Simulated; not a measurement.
## The stack of 2H-MoTe2 under 1T-HgBrI, upper layer turned by 180° between two gates

Wanted: Fermi level and gate voltage of the stack of 2H-MoTe2 under 1T-HgBrI, upper layer turned by 180° as it is charged.

Main program and level: unnamed code; plane-wave DFT, LDA, built-in PAW.

### Step 1. Set-up

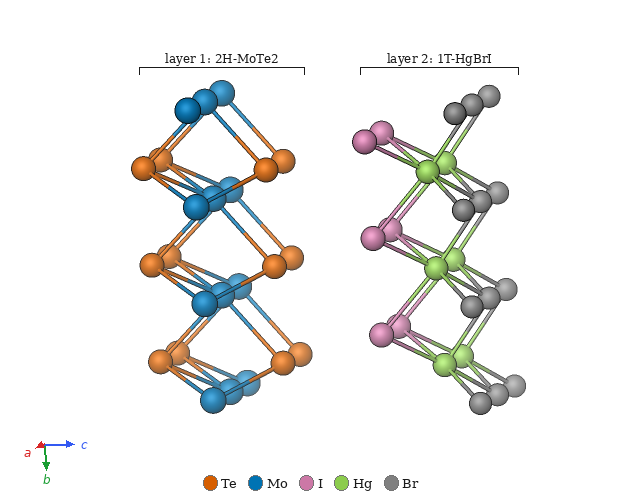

The starting structure, seen from the side, with the c axis across the page (tellurium orange, molybdenum blue, iodine pink, mercury green, bromine grey). 2×3×1 cells are drawn. Bonds to atoms that aren't drawn are left out. Some periodic images of atoms are drawn too.

The cell holds 6 atoms: 2 Te, 1 Mo, 1 I, 1 Hg and 1 Br. Cell: a = 3.563 Å, b = 3.563 Å, c = 51.221 Å, α = 90.0°, β = 90.0°, γ = 120.0°. Regions: layer 1: 2H-MoTe2, 3 atoms (2 Te and 1 Mo); layer 2: 1T-HgBrI, 3 atoms (1 I, 1 Hg and 1 Br). Vacuum lies along c.

### Step 2. Relaxation

The starting cell is a guess, so the in-plane lattice and the atoms are relaxed first, with the slab cut off from its images along the normal.

The input, input.yaml:

```yaml
crystal:
  lattice:
    - [3.562957, 0.0, 0.0]
    - [-1.7814785, 3.0856112746, 0.0]
    - [0.0, 0.0, 51.2208934]
  atoms:
    - { symbol: Te, position: [0.3333333333, 0.6666666667, 0.4012034667] }
    - { symbol: Mo, position: [0.0, 0.0, 0.4380449037] }
    - { symbol: Te, position: [0.3333333333, 0.6666666667, 0.4748863406] }
    - { symbol: I, position: [0.6666666667, 0.3333333333, 0.5393131747] }
    - { symbol: Hg, position: [0.3333333333, 0.6666666667, 0.5721825744] }
    - { symbol: Br, position: [0.0, 0.0, 0.5987965333] }
  periodic: [true, true, false]
kpoints:
  mp_grid: { grid: [12, 12, 1] }
hamiltonian:
  xc: lda
scf:
  occupations: { method: fermi_dirac, width: 0.05 }
  convergence: { dr2_threshold: 1.0e-09 }
relax:
  f_tol: 0.004
  max_steps: 90
  cell: {}
output:
  write_potential: true
  write_density: true
  volumetric_format: npy
```

Command:

```sh
$ dft run input.yaml --threads 4 --pin off --max-ram 12288MiB --backend cpu --events-out ev --progress --plain --runs-dir out
```

Numbers of over 12 decimals in the logs are rounded to 6 here.

Output:

```text
Warning: relax.cell: scf.convergence.dr2_threshold = 1e-9 eV is looser than the 1.4820290958e-10 eV advised for a relaxation that steers and ends on the stress (1e-10 eV for each atom of the cell: 6, times the square of relax.cell.stress_2d_tol = 0.05 N/m over 20.1 Å (the atoms' height at the walk's start and 5 Å past either face), 2.485e-2 GPa, over a crystal's default 0.05). What an SCF threshold leaves in a stress goes as its square root, and in the free energy as the threshold itself, and one threshold admits the most on a small cell: [figures from the program's tests cut] Set scf.convergence.dr2_threshold to 1.4820290958e-10 eV or tighter. [rest of the remark cut]
Engine: dft, x86_64-unknown-linux-gnu
Pseudopotentials: kind: paw
Pseudopotential: Te, paw, valence charge 16, recommended cutoff 420 eV (normal), Te.paw
Pseudopotential: Mo, paw, valence charge 14, recommended cutoff 420 eV (normal), Mo.paw
Pseudopotential: I, paw, valence charge 17, recommended cutoff 420 eV (normal), I.paw
Pseudopotential: Hg, paw, valence charge 20, recommended cutoff 420 eV (normal), Hg.paw
Pseudopotential: Br, paw, valence charge 7, recommended cutoff 420 eV (normal), Br.paw
Functional definition: SPW92
  exchange = slater_x
  correlation = pw_c
Crystal: 6 atoms, lattice volume = 563.117 Å³
Basis set: ecut = 420 eV, 10857 PW (Γ)
Bands: 54, of which v1, the nominal top of the filled ones, is band 45 counted from 1 (44 counted from 0)
Symmetry: 6 space group operations
Space group: P3m1 (ITA 156), of the structure as read, at distance tolerance 8.3e-5 Å
k-points: 19 of 144 (time reversal used)
Non-local potential: Te, projectors of the file, l = 0: 2, l = 1: 2, l = 2: 2, l = 3: 2
Non-local potential: Mo, projectors of the file, l = 0: 3, l = 1: 2, l = 2: 2, l = 3: 1
Non-local potential: I, projectors of the file, l = 0: 2, l = 1: 2, l = 2: 2, l = 3: 2
Non-local potential: Hg, projectors of the file, l = 0: 3, l = 1: 2, l = 2: 2, l = 3: 1
Non-local potential: Br, projectors of the file, l = 0: 2, l = 1: 2, l = 2: 2
PAW form: soft (Blöchl's): semilocal exchange-correlation on the pseudo side does not see the compensation charge
PAW frozen core: Te, regenerated for the run's functional, and the local potential with it (the file was generated under x = pbe(κ = 0.804, μ = 0.219515), c = pbe(β = 0.066725))
PAW frozen core: Mo, regenerated for the run's functional, and the local potential with it (the file was generated under x = pbe(κ = 0.804, μ = 0.219515), c = pbe(β = 0.066725))
PAW frozen core: I, regenerated for the run's functional, and the local potential with it (the file was generated under x = pbe(κ = 0.804, μ = 0.219515), c = pbe(β = 0.066725))
PAW frozen core: Hg, regenerated for the run's functional, and the local potential with it (the file was generated under x = pbe(κ = 0.804, μ = 0.219515), c = pbe(β = 0.066725))
PAW frozen core: Br, regenerated for the run's functional, and the local potential with it (the file was generated under x = pbe(κ = 0.804, μ = 0.219515), c = pbe(β = 0.066725))
PAW one-centre angular grid: Te, 590 points (default); XC on 64 Gauss nodes
PAW one-centre angular grid: Mo, 590 points (default); XC on 64 Gauss nodes
PAW one-centre angular grid: I, 590 points (default); XC on 64 Gauss nodes
PAW one-centre angular grid: Hg, 590 points (default); XC on 64 Gauss nodes
PAW one-centre angular grid: Br, 110 points (default); XC on 64 Gauss nodes
Initial density: superposition of atomic densities (neutral atoms: chi_scale 0, normalization atom), corrected by the library's trained network
Initial wavefunctions: pseudopotential atomic-orbital guess
Functional: x = slater, c = lda
SCF iter   1: F=—  HF=-42068.477158 eV  |F-HF|=—  |Δ(HF+E_count)|=         —  Δρ=3.45e-3  dr2=1.14e-1  ethr=1.77e-3  ⟨swp⟩=21.1  Hψ=7730  notcnv=0  defer=10
preconditioner: auto → Resta (q_TF=auto, 2.010 Å⁻¹)  ε∞=2.2  [insulator: Δε(μ)=0.867 eV  Ē_g=9.564 eV  σ=0.050 eV  W_gap=1.00  n_scr=32 (ndim 8)  ℏωp=10.4 eV  f_vac=0.729  D(μ)=0.00/eV (n_scr^D=0)  ε∞_Penn≈2.2  vacuum switching on, ρ_ref=6.6e-3 e/Å³]
SCF iter   2: F=—  HF=-42068.504151 eV  |F-HF|=—  |Δ(HF+E_count)|=   2.70e-2  Δρ=2.60e-3  dr2=4.69e-1  ethr=1.27e-4  ⟨swp⟩=4.5  Hψ=2629  notcnv=0  defer=35
SCF iter   3: F=—  HF=-42068.475917 eV  |F-HF|=—  |Δ(HF+E_count)|=   2.82e-2  Δρ=1.51e-3  dr2=6.39e-2  ethr=1.27e-4  ⟨swp⟩=4.9  Hψ=1770  notcnv=0  defer=40
SCF iter   4: F=—  HF=-42068.472695 eV  |F-HF|=—  |Δ(HF+E_count)|=   3.22e-3  Δρ=9.31e-4  dr2=1.51e-2  ethr=7.10e-5  ⟨swp⟩=2.7  Hψ=1711  notcnv=0  defer=43
SCF iter   5: F=—  HF=-42068.471212 eV  |F-HF|=—  |Δ(HF+E_count)|=   1.48e-3  Δρ=2.78e-4  dr2=1.04e-3  ethr=1.68e-5  ⟨swp⟩=3.0  Hψ=1471  notcnv=0  defer=43
SCF iter   6: F=—  HF=-42068.471120 eV  |F-HF|=—  |Δ(HF+E_count)|=   9.25e-5  Δρ=1.48e-4  dr2=1.54e-4  ethr=1.15e-6  ⟨swp⟩=3.2  Hψ=1618  notcnv=0  defer=43
SCF iter   7: F=—  HF=-42068.471106 eV  |F-HF|=—  |Δ(HF+E_count)|=   1.43e-5  Δρ=6.90e-5  dr2=1.61e-5  ethr=1.71e-7  ⟨swp⟩=4.0  Hψ=2225  notcnv=0  defer=43
SCF iter   8: F=—  HF=-42068.471110 eV  |F-HF|=—  |Δ(HF+E_count)|=   4.15e-6  Δρ=2.54e-5  dr2=2.57e-6  ethr=1.79e-8  ⟨swp⟩=2.4  Hψ=1753  notcnv=0  defer=43
SCF iter   9: F=—  HF=-42068.471184 eV  |F-HF|=—  |Δ(HF+E_count)|=   7.39e-5  Δρ=6.18e-6  dr2=2.50e-7  ethr=2.86e-9  ⟨swp⟩=2.9  Hψ=1567  notcnv=0  defer=44
SCF iter  10: F=—  HF=-42068.471184 eV  |F-HF|=—  |Δ(HF+E_count)|=   1.42e-7  Δρ=1.43e-6  dr2=1.38e-8  ethr=2.78e-10  ⟨swp⟩=3.6  Hψ=2037  notcnv=0  defer=44
SCF iter  11: F=—  HF=-42068.471184 eV  |F-HF|=—  |Δ(HF+E_count)|=   1.93e-8  Δρ=4.37e-7  dr2=6.27e-9  ethr=1.53e-11  ⟨swp⟩=3.1  Hψ=1759  notcnv=0  defer=45
SCF iter  12: F=—  HF=-42068.471184 eV  |F-HF|=—  |Δ(HF+E_count)|=   2.34e-9  Δρ=4.57e-7  dr2=2.33e-8  ethr=6.97e-12  ⟨swp⟩=2.9  Hψ=1446  notcnv=0  defer=45  recentre
SCF iter  13: F=—  HF=-42068.471184 eV  |F-HF|=—  |Δ(HF+E_count)|=   1.69e-9  Δρ=2.13e-7  dr2=1.67e-9  ethr=6.97e-12  ⟨swp⟩=2.7  Hψ=1298  notcnv=0  defer=45
SCF iter  14: F=-42068.471184 eV  HF=-42068.471184 eV  |F-HF|=1.82e-10  |Δ(HF+E_count)|=  4.37e-11  Δρ=6.15e-8  dr2=9.82e-11  ethr=1.11e-12  ⟨swp⟩=11.7  Hψ=7037  notcnv=0
SCF 1 converged in 14 iterations: F = -42068.471184 eV  dr2 = 9.82e-11
  greatest PAW one-centre occupation: 1.000 electrons in one spin orbital (limit 2), on the I atom at site 3 (counted from 0), in its partial waves of l = 2
[...]
relax step   4: F+E_penalty+E_count = -42070.35758360 eV  Δ(F+E_penalty+E_count) = -6.474e-2 eV  max|allowed force component| = 8.812e-2 eV/Å  Δτ_max = 0.1222 Å  P = +0.411 N/m  Ω = 602.378 Å³  energy of the carried Pulay correction = -2.585e-3 eV  fix = [c, alpha, beta]  reactions: c +0.000 N/m  (13 SCF iters, accepted)
[...]
relax step   5: F+E_penalty+E_count = -42070.35881190 eV  Δ(F+E_penalty+E_count) = -1.228e-3 eV  max|allowed force component| = 4.811e-2 eV/Å  Δτ_max = 0.0088 Å  P = +0.169 N/m  Ω = 603.237 Å³  energy of the carried Pulay correction = -2.639e-3 eV  fix = [c, alpha, beta]  reactions: c +0.000 N/m  (10 SCF iters, accepted)
[...]
relax step   6: F+E_penalty+E_count = -42070.35927443 eV  Δ(F+E_penalty+E_count) = -4.625e-4 eV  max|allowed force component| = 1.567e-2 eV/Å  Δτ_max = 0.0124 Å  P = +0.038 N/m  Ω = 603.786 Å³  energy of the carried Pulay correction = -2.674e-3 eV  fix = [c, alpha, beta]  reactions: c +0.000 N/m  (10 SCF iters, accepted)
[...]
relax step   7: F+E_penalty+E_count = -42070.35939690 eV  Δ(F+E_penalty+E_count) = -1.225e-4 eV  max|allowed force component| = 1.461e-3 eV/Å  Δτ_max = 0.0101 Å  P = -0.013 N/m  Ω = 603.962 Å³  energy of the carried Pulay correction = -2.685e-3 eV  fix = [c, alpha, beta]  reactions: c -0.000 N/m  (10 SCF iters, accepted)
Initial wavefunctions: pseudopotential atomic-orbital guess (no wavefunctions were taken with the density)
iter 1 solved again at ethr=5.77e-7 eV; its pass at ethr=3.10e-3 eV (dr2=5.20e-4 eV) is discarded
SCF iter   1: F=—  HF=-42070.356866 eV  |F-HF|=—  |Δ(HF+E_count)|=         —  Δρ=3.19e-4  dr2=1.51e-5  ethr=5.77e-7  ⟨swp⟩=5.6  Hψ=11455  notcnv=0
preconditioner: auto → Resta (q_TF=auto, 1.987 Å⁻¹)  ε∞=2.3  [insulator: Δε(μ)=0.390 eV  Ē_g=8.909 eV  σ=0.050 eV  W_gap=0.96  n_scr=62 (ndim 8)  ℏωp=10.0 eV  f_vac=0.724  D(μ)=0.04/eV (n_scr^D=0)  ε∞_Penn≈2.3  vacuum switching on, ρ_ref=5.8e-3 e/Å³]
SCF iter   2: F=—  HF=-42070.359774 eV  |F-HF|=—  |Δ(HF+E_count)|=   2.91e-3  Δρ=1.60e-4  dr2=4.14e-6  ethr=1.68e-8  ⟨swp⟩=3.4  Hψ=2364  notcnv=0
SCF iter   3: F=—  HF=-42070.361606 eV  |F-HF|=—  |Δ(HF+E_count)|=   1.83e-3  Δρ=2.71e-5  dr2=1.20e-5  ethr=4.60e-9  ⟨swp⟩=4.1  Hψ=2121  notcnv=0  recentre
SCF iter   4: F=—  HF=-42070.361648 eV  |F-HF|=—  |Δ(HF+E_count)|=   4.23e-5  Δρ=1.12e-5  dr2=2.26e-7  ethr=4.60e-9  ⟨swp⟩=2.7  Hψ=1442  notcnv=0
SCF iter   5: F=—  HF=-42070.361698 eV  |F-HF|=—  |Δ(HF+E_count)|=   4.96e-5  Δρ=1.43e-6  dr2=2.37e-8  ethr=2.51e-10  ⟨swp⟩=3.6  Hψ=1719  notcnv=0
SCF iter   6: F=—  HF=-42070.361699 eV  |F-HF|=—  |Δ(HF+E_count)|=   1.12e-6  Δρ=8.55e-7  dr2=2.71e-8  ethr=2.63e-11  ⟨swp⟩=3.3  Hψ=1626  notcnv=0  defer=1
SCF iter   7: F=—  HF=-42070.361699 eV  |F-HF|=—  |Δ(HF+E_count)|=   4.99e-9  Δρ=2.97e-7  dr2=4.65e-9  ethr=2.63e-11  ⟨swp⟩=2.6  Hψ=1182  notcnv=0  defer=1
SCF iter   8: F=—  HF=-42070.361699 eV  |F-HF|=—  |Δ(HF+E_count)|=   2.27e-9  Δρ=1.73e-7  dr2=1.54e-9  ethr=5.17e-12  ⟨swp⟩=2.6  Hψ=1412  notcnv=0  defer=1
SCF iter   9: F=-42070.361699 eV  HF=-42070.361699 eV  |F-HF|=2.73e-9  |Δ(HF+E_count)|=   5.54e-9  Δρ=9.49e-8  dr2=1.50e-10  ethr=1.11e-12  ⟨swp⟩=19.2  Hψ=7826  notcnv=0
SCF 8 converged in 9 iterations: F = -42070.361699 eV  dr2 = 1.50e-10
relax step   8: F+E_penalty+E_count = -42070.36169866 eV  Δ(F+E_penalty+E_count) = -2.302e-3 eV  max|allowed force component| = 1.319e-3 eV/Å  Δτ_max = 0.0000 Å  P = -0.025 N/m  Ω = 603.962 Å³  fix = [c, alpha, beta]  reactions: c -0.000 N/m  stress off target by 2.55e-2 N/m on what of the cell is left free  SCF on the basis re-selected at this cell (its energy is not comparable with the rows above)  (9 SCF iters)
basis re-selected at this cell: Δ(F+E_penalty+E_count) = -2.302e-3 eV, ΔP = -0.013 N/m vs the last step (what re-selecting the basis moved, of the pressure what is left beyond the Pulay correction that the steps carried, after the strain that the cell walked since its last selection, with what the two solves' SCF thresholds leave and, on support functions, any second-order correction that the steps lacked; it is no measure of the basis error at this ecutwfc). The dense FFT grid was sized anew with the basis: this SCF ran on 25×25×360 points, the steps before it on 24×24×360, so part of this shift can come from that change (see relax.cell in the input reference). [rest of the remark cut]
WARN: The output density's exchange-correlation potential varies sharply where the density is thin. Do not read a vacuum level from v_tot or v_xc, or from such a field of the output density. On a cell that repeats whose density bears no net charge and no dipole along the vacuum's axis use v_es (v_loc + v_h of the components); under efield.dipole_correction with no amplitude use v_es + v_field, which holds any externa [...]
SCF converged after 9 iterations
Free energy (F): -42070.361699 eV
Harris-Foulkes:  -42070.361699 eV  (|F-HF|=2.73e-9)
Internal energy: -42070.361107 eV  (E = F + TS)
E sigma→0 (E₀):  -42070.361403 eV
Entropy (-TS):   -0.000592 eV (-0.099 meV/atom)
Fermi energy:    -5.111077 eV
--- Per-component energies (eV) ---
  E_band       = -2840.948711
  E_kinetic    = 1735.539881
  E_local      = -550541.063344  (includes V_loc(G=0)·N_el)
  E_nonlocal   = -392.393153
  E_hartree    = 274541.152336
  E_xc         = -1037.743890
  E_vxc        = -934.126235  (∫ρ·V_xc dr)
  E_paw        = -28585.770022  (= ΣΔE_a)
  E_vpaw       = -1791.215069  (= ΣTr[D̂ρ^β])
  E_aug_tail   = 0.000601  (compensation charges beyond the density's cutoff)
  E_ewald      = 262206.522526
  E_core_change = 3.393958  (= ΣΔE_core)
  E_smearing   = -0.000592  (= −TS)
  E_closure    = -0.000000  (closes the sum)
  Σ components = -42070.361699   (vs F -42070.361699, Δ=0.00e0)
--- Forces (eV/Å), atoms counted from 1 ---
  atom   1  Te     0.00000000    -0.00000000    -0.00087630
  atom   2  Mo     0.00000000     0.00000000    -0.00043269
  atom   3  Te    -0.00000000    -0.00000000    -0.00049368
  atom   4  I      0.00000000     0.00000000     0.00103168
  atom   5  Hg     0.00000000    -0.00000000     0.00064139
  atom   6  Br     0.00000000     0.00000000     0.00155701
  max |Σ_I F_I| component: 1.43e-3 eV/Å
--- 2D stress c σ (N/m, compression-positive) ---
       -0.025468       0.000000       0.000000
       -0.000000      -0.025468      -0.000000
        0.000000      -0.000000      -0.000000
  P = ½ c Tr σ = -0.0255 N/m
--- Band table (eV; the first three rows and the last of 19) ---
  k-point 0: bands = [... 41 lower, -6.4286, -5.4754, -5.3069, -5.3069, -3.8409, -2.7571, -2.7571, -2.4197, ... 5 higher]
  k-point 1: bands = [... 41 lower, -6.1983, -5.7641, -5.4200, -5.3991, -3.7335, -3.0397, -2.7736, -2.6604, ... 5 higher]
  k-point 2: bands = [... 41 lower, -6.8507, -5.8939, -5.6204, -5.6183, -3.7814, -3.4567, -3.0438, -3.0293, ... 5 higher]
  k-point 18: bands = [... 41 lower, -7.4703, -7.0251, -6.9131, -5.5675, -4.8216, -4.3791, -3.2293, -3.1900, ... 5 higher]
  the weakly bound empty levels are not read free of the cell's end (no_gap_told)
--- Relaxed structure (7 steps of the walk, 7 accepted, 1 SCFs on fresh bases) ---
  F+E_penalty+E_count = -42070.36169866 eV   max|allowed force component| = 1.319e-3 eV/Å   (the final SCF, on the basis selected at the relaxed cell)
  cell:  # Å, volume = 603.9617 Å³
    - [3.689910, 0, 0]
    - [-1.844955, 3.195556, 0]
    - [0, 0, 51.2208934]
  atoms:
    - { symbol: Te, position: [0.333333, 0.666667, 0.403419] }
    - { symbol: Mo, position: [-1.437444067867567e-17, -2.1587669922548903e-17, 0.436939] }
    - { symbol: Te, position: [0.333333, 0.666667, 0.470407] }
    - { symbol: I, position: [0.666667, 0.333333, 0.534177] }
    - { symbol: Hg, position: [0.333333, 0.666667, 0.572745] }
    - { symbol: Br, position: [2.303717149806936e-18, -2.1587669922548882e-17, 0.606740] }
```

The job ended after 2.2 min (4 threads of Intel Xeon Platinum 8124M at 3.00GHz (Skylake/Cascade Lake), shared host; peak memory 1.4 GiB).

This run has no spin polarisation, although Mo can carry a moment.

The steps of the relaxation:

```tsv
step	energy less that of the first step (eV)	largest force component (eV/Å)	volume (Å³)
1	0.0000	4.6364	563.12
2	-1.4488	2.0132	572.95
3	-1.8217	0.7543	598.86
4	-1.8864	0.0881	602.38
5	-1.8876	0.0481	603.24
6	-1.8881	0.0157	603.79
7	-1.8882	0.0015	603.96
8*	-1.8905	0.0013	603.96
```

Relaxation steps marked * repeat the geometry before them on a plane-wave basis chosen anew for their cell, so energy and pressure can jump there.

The run keeps the 6 symmetry operations that it works with, so distortions that break them were not tested.

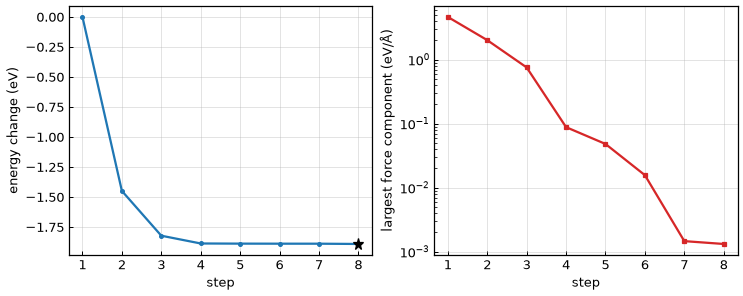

Energy and largest force along the relaxation. Stars mark steps on a basis chosen anew.

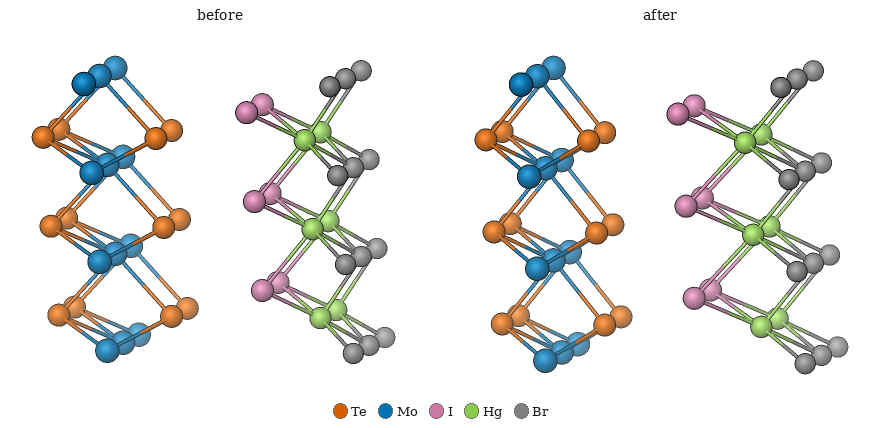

Before and after, at one scale. Bonds to atoms that aren't drawn are left out.

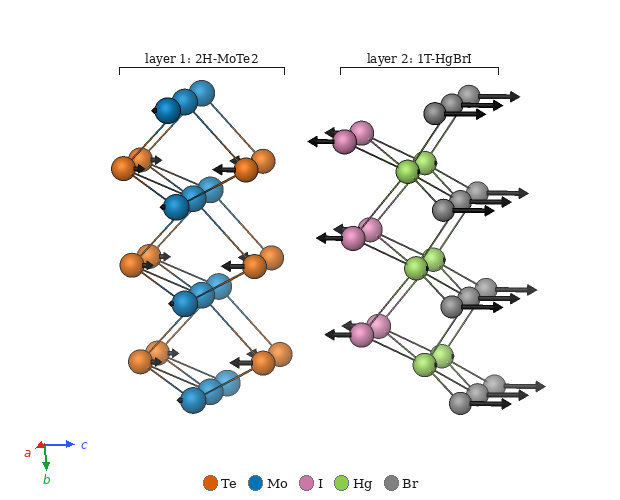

Displacements in the relaxation, exaggerated, measured against the changing cell; the longest in the cell stands for 0.41 Å. Bonds to atoms that aren't drawn are left out. 2×3×1 cells are drawn. Some periodic images of atoms are drawn too.

```tsv
cell as run	before	after	change
a (Å)	3.563	3.690	+3.6 %
b (Å)	3.563	3.690	+3.6 %
```

The atoms that moved most (Å, along periodic axes as changes of fractional coordinates times the final cell, across vacuum about the mean position):

```tsv
atom	dx	dy	dz	length
Br6	0.000	0.000	0.407	0.407
I4	0.000	0.000	-0.263	0.263
Te3	0.000	0.000	-0.229	0.229
Te1	0.000	0.000	0.113	0.113
Mo2	0.000	0.000	-0.057	0.057
Hg5	0.000	0.000	0.029	0.029
```

Final coordinates:

```xyz
6
Lattice="3.6899 0.0000 0.0000 -1.8450 3.1956 0.0000 0.0000 0.0000 51.2209" Properties=species:S:1:pos:R:3
Te    0.0000    2.1304   20.6635
Mo    0.0000    0.0000   22.3804
Te    0.0000    2.1304   24.0947
I     1.8450    1.0652   27.3610
Hg    0.0000    2.1304   29.3365
Br    0.0000    0.0000   31.0778
```

This step gave:

- energy at zero smearing: -42070.3614 eV

The lattice constant a goes from 3.563 to 3.690 Å.

(Part 1 of 4 ends here.)

[Logs are printed without paths, hosts, clocks, repeated set-up lines and the standing remarks that a program may print on its own settings, such as how far it seeks lower states.]

[Hosts, paths, dates, database ids (printed as entryN), source tags and the programs' standing remarks are cut or masked in the printed files.]

[Maps of the electrostatic potential energy from the program leave out the sawtooth potential of an applied field or a dipole correction, so their vacuum need not be flat; planar profiles and work functions include it.]
